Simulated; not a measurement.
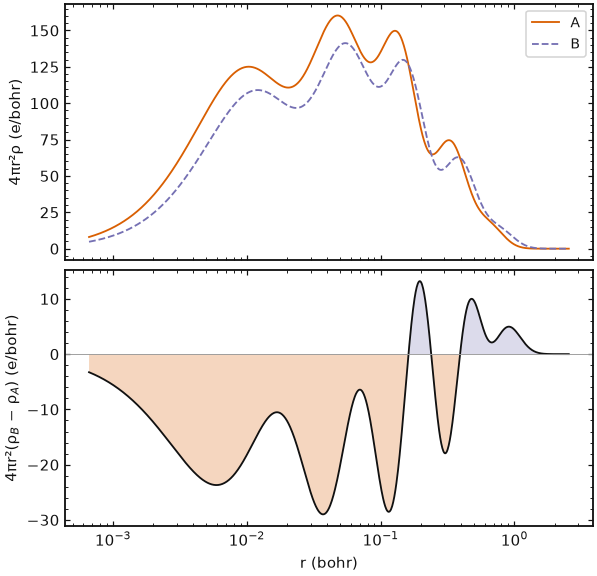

Two nuclei with the same 52 electrons, [Kr] 4d10 5s2 5p4 (open shells shared over both j by 2j + 1), were computed: Os²⁴⁺; Po³²⁺. Computed with the in-house radial solver: Dirac Kohn-Sham, BLYP, spin-unpolarised, spherical densities, point nucleus.

The plot shows both radial densities and the radial density of run B less that of run A; on the logarithmic r axis, areas aren't charges.

### Assign A and B and describe the change of the density.

A is Po³²⁺; B is Os²⁴⁺. B holds 4.6 electrons more than A where the difference is positive (most at r = 0.20 bohr) and 4.6 electrons fewer where it is negative (most at r = 0.037 bohr), with no net change. The larger nuclear charge draws every shell in.

Timing: two timed runs behind this took 0.13 s of wall time each, on one thread (processor not recorded).
